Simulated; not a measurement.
# The band structure of arsenene bilayer in an electric field

Arsenene bilayer; a = 3.669 Å in the plane. A PBE calculation by the program (a plane-wave cutoff of 420 eV and 18 × 18 × 1 k-points). The field stands at right angles to the layer. Each panel has its zero at its own valence-band top.

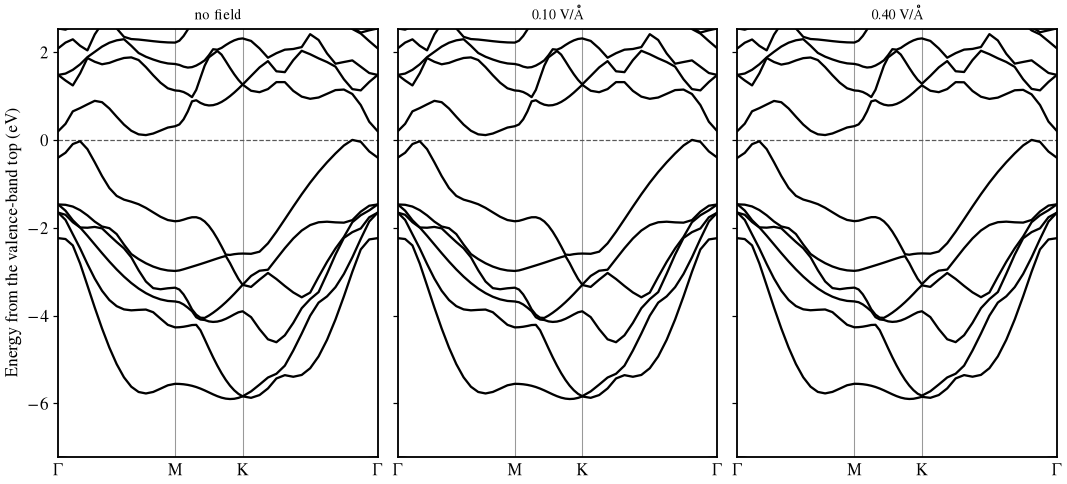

| field | gap on the path (eV) | smallest vertical gap (eV) | valence top | conduction bottom |
| --- | --- | --- | --- | --- |
| no field | 0.11 | 0.60 | between Γ and K (about 19 % of the way from Γ) | between M and Γ (about 25 % of the way from M) |
| 0.10 V/Å | 0.11 | 0.60 | between Γ and K (about 19 % of the way from Γ) | between M and Γ (about 25 % of the way from M) |
| 0.40 V/Å | 0.11 | 0.61 | between Γ and K (about 19 % of the way from Γ) | between M and Γ (about 25 % of the way from M) |

The gap on this path changes by less than 0.01 eV. PBE as a rule gives too small a gap, so the measured one is probably larger. The run leaves out spin–orbit coupling, which splits some of these bands by up to a few tenths of an eV.

Wall times of the underlying runs (PBE-D3(BJ), As, 4 atoms, k-mesh 18×18×1, cutoff 420 eV), all on 4 threads of Intel Xeon at 2.50GHz (Skylake/Cascade Lake), shared host:

| run | runs | wall time |
| --- | --- | --- |
| SCF, bands and DOS | 1 | 25 s |
| SCF and bands | 2 | 24 s each |
